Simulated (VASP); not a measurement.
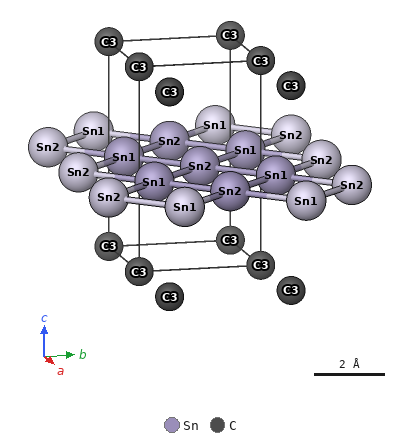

Fig. 1: The starting structure (ball-and-stick view of the cell of the calculation, repeated 2 × 1 × 1, seen slightly off an axis; neighbours outside the cell are drawn fainter; atoms are numbered from 1 in the order of the input).

**Geometry relaxation, with input and output: Sn₂C (part 1 of 4)**

Sn₂C (P4/mmm, 3 atoms in the cell), computed with Kohn-Sham DFT of a periodic cell, PBE, VASP PAW PBE potentials, recommended, no spin polarisation (VASP 6.6.1).

The structure was built on a prototype by a generator; it need not be a known phase.

### OSZICAR
```
N       E                     dE             d eps       ncg     rms          rms(c)
DAV:   1     0.259006047767E+03    0.25901E+03   -0.17130E+04  1204   0.228E+03
DAV:   2     0.216506219265E+02   -0.23736E+03   -0.23217E+03  1216   0.482E+02
DAV:   3    -0.602086211003E+01   -0.27671E+02   -0.26791E+02  1432   0.158E+02
DAV:   4    -0.733056918623E+01   -0.13097E+01   -0.12513E+01  1368   0.341E+01
DAV:   5    -0.737810308845E+01   -0.47534E-01   -0.47355E-01  1512   0.618E+00    0.452E+00
RMM:   6    -0.726702021749E+01    0.11108E+00   -0.84295E-02  1313   0.318E+00    0.279E+00
RMM:   7    -0.728211888817E+01   -0.15099E-01   -0.91725E-02  1328   0.192E+00    0.198E+00
RMM:   8    -0.720245235032E+01    0.79667E-01   -0.69183E-02  1375   0.218E+00    0.262E-01
RMM:   9    -0.720173870300E+01    0.71365E-03   -0.14257E-02  1621   0.101E+00    0.114E-01
RMM:  10    -0.720179205233E+01   -0.53349E-04   -0.29233E-03  1363   0.475E-01    0.533E-02
RMM:  11    -0.720185331728E+01   -0.61265E-04   -0.82950E-04  1103   0.214E-01
   1 F= -.72018533E+01 E0= -.71809260E+01  d E =-.720185E+01
       N       E                     dE             d eps       ncg     rms          rms(c)
DAV:   1    -0.652299900314E+02   -0.58028E+02   -0.19501E+03  1312   0.967E+02    0.417E+01
RMM:   2    -0.296569145539E+02    0.35573E+02   -0.14969E+02  1316   0.154E+02    0.217E+01
RMM:   3    -0.140180506454E+02    0.15639E+02   -0.42982E+01  1314   0.909E+01    0.111E+01
RMM:   4    -0.959212103795E+01    0.44259E+01   -0.19470E+01  1330   0.617E+01    0.453E+00
RMM:   5    -0.109695669151E+02   -0.13774E+01   -0.64773E+00  1352   0.229E+01    0.642E+00
RMM:   6    -0.946821453281E+01    0.15014E+01   -0.19036E+00  1418   0.140E+01    0.911E-01
RMM:   7    -0.948340190264E+01   -0.15187E-01   -0.44992E-01  1430   0.662E+00    0.721E-01
RMM:   8    -0.948170750566E+01    0.16944E-02   -0.13039E-01  1352   0.436E+00    0.340E-01
RMM:   9    -0.948202287544E+01   -0.31537E-03   -0.51290E-02  1506   0.255E+00    0.556E-02
RMM:  10    -0.948424879810E+01   -0.22259E-02   -0.19200E-02  1769   0.132E+00    0.140E-01
RMM:  11    -0.948401856477E+01    0.23023E-03   -0.12998E-03  1417   0.404E-01    0.664E-02
RMM:  12    -0.948396051511E+01    0.58050E-04   -0.54192E-04  1038   0.187E-01
   2 F= -.94839605E+01 E0= -.94697829E+01  d E =-.228211E+01
       N       E                     dE             d eps       ncg     rms          rms(c)
DAV:   1    -0.149241096969E+02   -0.54401E+01   -0.10720E+02  1300   0.113E+02    0.130E+01
RMM:   2    -0.118779929763E+02    0.30461E+01   -0.90231E+00  1305   0.313E+01    0.873E+00
RMM:   3    -0.104737572229E+02    0.14042E+01   -0.19315E+00  1289   0.110E+01    0.523E+00
RMM:   4    -0.958780922270E+01    0.88595E+00   -0.10722E+00  1296   0.110E+01    0.116E+00
RMM:   5    -0.957239450857E+01    0.15415E-01   -0.26229E-01  1319   0.425E+00    0.374E-01
RMM:   6    -0.957526347685E+01   -0.28690E-02   -0.53983E-02  1535   0.253E+00    0.194E-01
RMM:   7    -0.957639737970E+01   -0.11339E-02   -0.13673E-02  1611   0.967E-01    0.705E-02
RMM:   8    -0.957653207085E+01   -0.13469E-03   -0.18764E-03  1463   0.385E-01    0.283E-02
RMM:   9    -0.957657388149E+01   -0.41811E-04   -0.39206E-04   918   0.162E-01
   3 F= -.95765739E+01 E0= -.95554379E+01  d E =-.237472E+01
       N       E                     dE             d eps       ncg     rms          rms(c)
DAV:   1    -0.194470504755E+02   -0.98705E+01   -0.17338E+02  1348   0.135E+02    0.146E+01
RMM:   2    -0.143931564868E+02    0.50539E+01   -0.17959E+01  1261   0.430E+01    0.107E+01
RMM:   3    -0.115094786594E+02    0.28837E+01   -0.24819E+00  1282   0.136E+01    0.532E+00
RMM:   4    -0.107606032625E+02    0.74888E+00   -0.24664E+00  1321   0.161E+01    0.251E+00
RMM:   5    -0.107831589901E+02   -0.22556E-01   -0.62481E-01  1284   0.618E+00    0.223E+00
RMM:   6    -0.106323520886E+02    0.15081E+00   -0.14924E-01  1389   0.300E+00    0.453E-01
RMM:   7    -0.106325298701E+02   -0.17778E-03   -0.39952E-02  1429   0.196E+00    0.238E-01
RMM:   8    -0.106330665875E+02   -0.53672E-03   -0.12223E-02  1567   0.890E-01    0.137E-01
RMM:   9    -0.106326295414E+02    0.43705E-03   -0.24601E-03  1268   0.375E-01    0.283E-02
RMM:  10    -0.106326863913E+02   -0.56850E-04   -0.56268E-04  1045   0.175E-01
   4 F= -.10632686E+02 E0= -.10619457E+02  d E =-.105611E+01
       N       E                     dE             d eps       ncg     rms          rms(c)
DAV:   1    -0.242784169190E+02   -0.13646E+02   -0.26168E+02  1376   0.163E+02    0.183E+01
RMM:   2    -0.152140122662E+02    0.90644E+01   -0.25894E+01  1291   0.536E+01    0.106E+01
RMM:   3    -0.130017873907E+02    0.22122E+01   -0.40922E+00  1295   0.178E+01    0.572E+00
RMM:   4    -0.119109588046E+02    0.10908E+01   -0.19341E+00  1348   0.142E+01    0.145E+00
RMM:   5    -0.119198763627E+02   -0.89176E-02   -0.61162E-01  1340   0.717E+00    0.504E-01
RMM:   6    -0.119311175199E+02   -0.11241E-01   -0.12554E-01  1451   0.323E+00    0.174E-01
RMM:   7    -0.119333476787E+02   -0.22302E-02   -0.21376E-02  1647   0.135E+00    0.858E-02
RMM:   8    -0.119336856642E+02   -0.33799E-03   -0.31991E-03  1413   0.470E-01    0.115E-02
RMM:   9    -0.119337412141E+02   -0.55550E-04   -0.64473E-04  1028   0.209E-01
   5 F= -.11933741E+02 E0= -.11919337E+02  d E =-.235717E+01
       N       E                     dE             d eps       ncg     rms          rms(c)
DAV:   1    -0.774307312726E+02   -0.65497E+02   -0.13669E+03  1424   0.313E+02    0.565E+01
RMM:   2    -0.232683637777E+02    0.54162E+02   -0.20830E+02  1317   0.197E+02    0.240E+01
RMM:   3    -0.135240831994E+02    0.97443E+01   -0.39263E+01  1316   0.711E+01    0.123E+01
RMM:   4    -0.111368133854E+02    0.23873E+01   -0.13201E+01  1334   0.367E+01    0.434E+00
RMM:   5    -0.114712772973E+02   -0.33446E+00   -0.43587E+00  1492   0.225E+01    0.270E+00
RMM:   6    -0.115439320515E+02   -0.72655E-01   -0.83290E-01  1584   0.902E+00    0.897E-01
RMM:   7    -0.115598461441E+02   -0.15914E-01   -0.15984E-01  1612   0.412E+00    0.298E-01
RMM:   8    -0.115623954981E+02   -0.25494E-02   -0.27210E-02  1658   0.140E+00    0.112E-01
RMM:   9    -0.115627202214E+02   -0.32472E-03   -0.36212E-03  1445   0.486E-01    0.218E-02
RMM:  10    -0.115628013112E+02   -0.81090E-04   -0.99815E-04  1010   0.236E-01
   6 F= -.11562801E+02 E0= -.11556594E+02  d E =-.198623E+01
       N       E                     dE             d eps       ncg     rms          rms(c)
DAV:   1    -0.544425298760E+02   -0.42880E+02   -0.15316E+03  1308   0.855E+02    0.339E+01
RMM:   2    -0.230996205682E+02    0.31343E+02   -0.14678E+02  1348   0.150E+02    0.179E+01
RMM:   3    -0.127057758419E+02    0.10394E+02   -0.44977E+01  1307   0.926E+01    0.471E+00
RMM:   4    -0.125197113845E+02    0.18606E+00   -0.11357E+01  1362   0.390E+01    0.234E+00
RMM:   5    -0.124846525233E+02    0.35059E-01   -0.32548E+00  1338   0.209E+01    0.142E+00
RMM:   6    -0.124845370778E+02    0.11545E-03   -0.11632E+00  1355   0.151E+01    0.842E-01
RMM:   7    -0.125068980802E+02   -0.22361E-01   -0.43048E-01  1577   0.673E+00    0.192E-01
RMM:   8    -0.125139089898E+02   -0.70109E-02   -0.65013E-02  1473   0.288E+00    0.321E-01
RMM:   9    -0.125126299949E+02    0.12790E-02   -0.20299E-02  1407   0.173E+00    0.475E-02
RMM:  10    -0.125132798642E+02   -0.64987E-03   -0.70529E-03  1480   0.803E-01    0.365E-02
RMM:  11    -0.125133402223E+02   -0.60358E-04   -0.97368E-04  1041   0.350E-01
   7 F= -.12513340E+02 E0= -.12497947E+02  d E =-.293677E+01
       N       E                     dE             d eps       ncg     rms          rms(c)
DAV:   1    -0.140973788051E+02   -0.15841E+01   -0.37111E+01  1352   0.750E+01    0.651E+00
RMM:   2    -0.129204875953E+02    0.11769E+01   -0.23745E+00  1312   0.185E+01    0.339E+00
RMM:   3    -0.125835689220E+02    0.33692E+00   -0.77470E-01  1288   0.925E+00    0.109E+00
RMM:   4    -0.125658529610E+02    0.17716E-01   -0.18804E-01  1417   0.394E+00    0.465E-01
RMM:   5    -0.125647819799E+02    0.10710E-02   -0.56513E-02  1447   0.278E+00    0.118E-01
RMM:   6    -0.125662402113E+02   -0.14582E-02   -0.16500E-02  1622   0.122E+00    0.756E-02
RMM:   7    -0.125664734933E+02   -0.23328E-03   -0.27764E-03  1408   0.608E-01    0.235E-02
RMM:   8    -0.125665343043E+02   -0.60811E-04   -0.93852E-04  1192   0.343E-01
   8 F= -.12566534E+02 E0= -.12550111E+02  d E =-.298996E+01
       N       E                     dE             d eps       ncg     rms          rms(c)
DAV:   1    -0.126354267309E+02   -0.68953E-01   -0.17353E+00  1444   0.180E+01    0.134E+00
RMM:   2    -0.125830682970E+02    0.52358E-01   -0.99133E-02  1321   0.422E+00    0.717E-01
RMM:   3    -0.125677854742E+02    0.15283E-01   -0.33138E-02  1277   0.217E+00    0.259E-01
RMM:   4    -0.125659912176E+02    0.17943E-02   -0.79876E-03  1384   0.913E-01    0.919E-02
RMM:   5    -0.125658743418E+02    0.11688E-03   -0.29721E-03  1401   0.627E-01    0.264E-02
RMM:   6    -0.125659316975E+02   -0.57356E-04   -0.79727E-04  1300   0.304E-01
   9 F= -.12565932E+02 E0= -.12549061E+02  d E =-.298936E+01
       N       E                     dE             d eps       ncg     rms          rms(c)
DAV:   1    -0.135478379471E+02   -0.98196E+00   -0.21903E+01  1384   0.696E+01    0.556E+00
RMM:   2    -0.127630270988E+02    0.78481E+00   -0.15150E+00  1292   0.164E+01    0.245E+00
RMM:   3    -0.125830813974E+02    0.17995E+00   -0.52489E-01  1328   0.908E+00    0.655E-01
RMM:   4    -0.125793956188E+02    0.36858E-02   -0.10387E-01  1457   0.280E+00    0.343E-01
RMM:   5    -0.125780977967E+02    0.12978E-02   -0.24368E-02  1389   0.199E+00    0.104E-01
RMM:   6    -0.125787829676E+02   -0.68517E-03   -0.95008E-03  1520   0.993E-01    0.822E-02
RMM:   7    -0.125788879532E+02   -0.10499E-03   -0.24625E-03  1289   0.648E-01    0.197E-02
RMM:   8    -0.125789780814E+02   -0.90128E-04   -0.11446E-03  1122   0.348E-01    0.172E-02
RMM:   9    -0.125790013926E+02   -0.23311E-04   -0.32737E-04   804   0.195E-01
  10 F= -.12579001E+02 E0= -.12561328E+02  d E =-.130697E-01
       N       E                     dE             d eps       ncg     rms          rms(c)
DAV:   1    -0.127231545194E+02   -0.14418E+00   -0.33559E+00  1336   0.301E+01    0.205E+00
RMM:   2    -0.126145699704E+02    0.10858E+00   -0.19652E-01  1294   0.639E+00    0.932E-01
RMM:   3    -0.125876181708E+02    0.26952E-01   -0.81445E-02  1329   0.399E+00    0.260E-01
RMM:   4    -0.125866570334E+02    0.96114E-03   -0.15789E-02  1477   0.121E+00    0.125E-01
RMM:   5    -0.125862778932E+02    0.37914E-03   -0.39966E-03  1369   0.810E-01    0.418E-02
RMM:   6    -0.125863435974E+02   -0.65704E-04   -0.15982E-03  1423   0.476E-01    0.351E-02
RMM:   7    -0.125863628693E+02   -0.19272E-04   -0.53183E-04   954   0.281E-01
  11 F= -.12586363E+02 E0= -.12569358E+02  d E =-.204312E-01
       N       E                     dE             d eps       ncg     rms          rms(c)
DAV:   1    -0.125869835837E+02   -0.63999E-03   -0.17273E-02  1304   0.209E+00    0.146E-01
RMM:   2    -0.125864501977E+02    0.53339E-03   -0.10646E-03  1271   0.459E-01    0.656E-02
RMM:   3    -0.125863237403E+02    0.12646E-03   -0.44169E-04  1040   0.274E-01    0.208E-02
RMM:   4    -0.125863156938E+02    0.80465E-05   -0.13392E-04   709   0.116E-01
  12 F= -.12586316E+02 E0= -.12569329E+02  d E =-.203840E-01
```

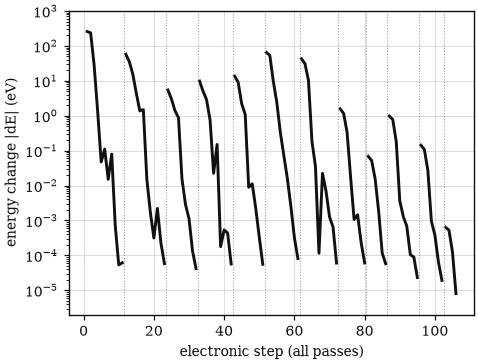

Fig. 2: Convergence of the self-consistent field: energy change |dE| against the electronic step. Each stretch between dotted lines is the SCF of one geometry step of a relaxation. The 12 ionic steps take 4 to 12 electronic steps each. The density is held fixed in the first few steps, and dE rises again when its update begins.

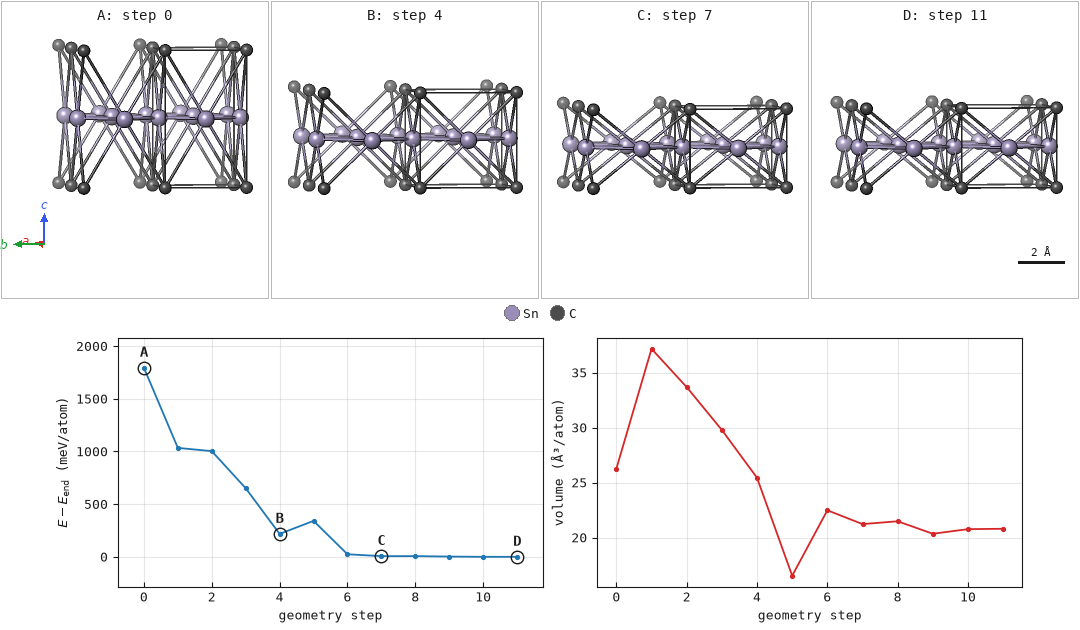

Fig. 3: Frames of the relaxation (ball-and-stick view of the cell of the calculation, repeated 2 × 2 × 1, seen at an oblique angle) above the curves, on which the letters mark them (steps are counted from 0).

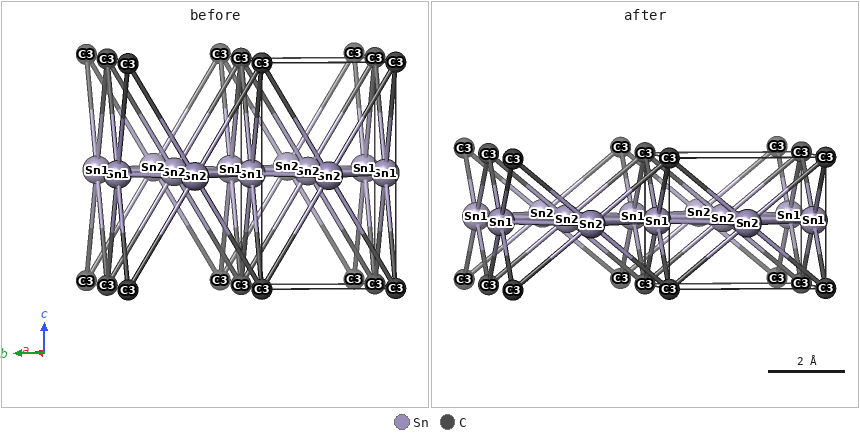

Fig. 4: Before (left) and after (right) the relaxation, at one scale (ball-and-stick view of the cell of the calculation, repeated 2 × 2 × 1, seen at an oblique angle). Over 11 geometry steps the energy falls by 1795 meV per atom. All forces vanish by symmetry, so only the cell relaxes. The atoms keep their places relative to the cell (all moves are under 0.005 Å). Cell: a = b 3.612 → 4.221 Å (+16.9 %), c 6.038 → 3.502 Å (−42.0 %). Volume −20.8 %. Among the contacts that change: Sn1–C3 3.518 → 2.742 Å, Sn1–Sn2 2.554 → 2.985 Å. The space group stays P4/mmm (No. 123). (Atoms are counted from 1 in the order of the input.)

### Parts of OUTCAR
```
PREC = Normal
   ENCUT = 520
   EDIFF = 1E-4
   ISMEAR = 0
   LREAL = False
   LASPH = True
   NELM = 60
   ISIF = 3
   GGA = PE
   IBRION = 2
   NSW = 24
   EDIFFG = -0.08

 ion  position               nearest neighbor table
   1  0.500  0.000  0.500-   2 2.55   2 2.55   2 2.55   2 2.55
   2  0.000  0.500  0.500-   1 2.55   1 2.55   1 2.55   1 2.55
   3  0.000  0.000  0.000-

  LATTYP: Found a simple tetragonal cell.
 ALAT       =     3.6122288900
 C/A-ratio  =     1.6716032715

  Lattice vectors:

 A1 = (   3.6122288900,   0.0000000000,   0.0000000000)
 A2 = (   0.0000000000,   3.6122288900,   0.0000000000)
 A3 = (   0.0000000000,   0.0000000000,   6.0382136300)

Analysis of symmetry for initial positions (statically):
=====================================================================
 Subroutine PRICEL returns:
 Original cell was already a primitive cell.

 Routine SETGRP: Setting up the symmetry group for a
 simple tetragonal supercell.

 Subroutine GETGRP returns: Found 16 space group operations
 (whereof 16 operations were pure point group operations)
 out of a pool of 16 trial point group operations.

The static configuration has the point symmetry D_4h.

Analysis of symmetry for dynamics (positions and initial velocities):
=====================================================================
 Subroutine PRICEL returns:
 Original cell was already a primitive cell.

 Routine SETGRP: Setting up the symmetry group for a
 simple tetragonal supercell.

 Subroutine GETGRP returns: Found 16 space group operations
 (whereof 16 operations were pure point group operations)
 out of a pool of 16 trial point group operations.

The dynamic configuration has the point symmetry D_4h.

 Subroutine INISYM returns: Found 16 space group operations
 (whereof 16 operations are pure point group operations),
 and found     1 'primitive' translations

----------------------------------------------------------------------------------------

                                     Primitive cell

  volume of cell :      78.7878

  direct lattice vectors                    reciprocal lattice vectors
     3.612228890  0.000000000  0.000000000     0.276837385  0.000000000  0.000000000
     0.000000000  3.612228890  0.000000000     0.000000000  0.276837385  0.000000000
     0.000000000  0.000000000  6.038213630     0.000000000  0.000000000  0.165611895

  length of vectors
     3.612228890  3.612228890  6.038213630     0.276837385  0.276837385  0.165611895

  position of ions in fractional coordinates (direct lattice)
     0.500000000  0.000000000  0.500000000
     0.000000000  0.500000000  0.500000000
     0.000000000  0.000000000  0.000000000

  ion indices of the primitive-cell ions
   primitive index   ion index
                 1           1
                 2           2
                 3           3

----------------------------------------------------------------------------------------

 KPOINTS: regular mesh

Automatic generation of k-mesh.
 Grid dimensions read from file:
 generate k-points for:    6    6    4

 Generating k-lattice:

  Cartesian coordinates                     Fractional coordinates (reciprocal lattice)
     0.046139564  0.000000000  0.000000000     0.166666667  0.000000000  0.000000000
     0.000000000  0.046139564  0.000000000     0.000000000  0.166666667  0.000000000
     0.000000000  0.000000000  0.041402974     0.000000000  0.000000000  0.250000000

  Length of vectors
     0.046139564  0.046139564  0.041402974

  Shift w.r.t. Gamma in fractional coordinates (k-lattice)
     0.000000000  0.000000000  0.000000000

 Subroutine IBZKPT returns following result:
 ===========================================

 Found     30 irreducible k-points:

 Following reciprocal coordinates:
            Coordinates               Weight
  0.000000  0.000000  0.000000      1.000000
  0.166667  0.000000  0.000000      4.000000
  0.333333  0.000000  0.000000      4.000000
  0.500000  0.000000  0.000000      2.000000
  0.166667  0.166667  0.000000      4.000000
  0.333333  0.166667  0.000000      8.000000
  0.500000  0.166667  0.000000      4.000000
  0.333333  0.333333  0.000000      4.000000
  0.500000  0.333333  0.000000      4.000000
  0.500000  0.500000  0.000000      1.000000
  0.000000  0.000000  0.250000      2.000000
  0.166667  0.000000  0.250000      8.000000
  0.333333  0.000000  0.250000      8.000000
  0.500000  0.000000  0.250000      4.000000
  0.166667  0.166667  0.250000      8.000000
  0.333333  0.166667  0.250000     16.000000
  0.500000  0.166667  0.250000      8.000000
  0.333333  0.333333  0.250000      8.000000
  0.500000  0.333333  0.250000      8.000000
  0.500000  0.500000  0.250000      2.000000
  0.000000  0.000000  0.500000      1.000000
  0.166667  0.000000  0.500000      4.000000
  0.333333  0.000000  0.500000      4.000000
  0.500000  0.000000  0.500000      2.000000
 [... further k-points ...]
```

Time and hardware: the PBE cell relaxation behind this (3 atoms in its input) needed 3.2 min of wall time on one MPI rank of Intel Xeon Platinum 8259CL (Skylake/Cascade Lake). The command was `mpirun -np 1 vasp_std > vasp.out`. The host was shared with other jobs.
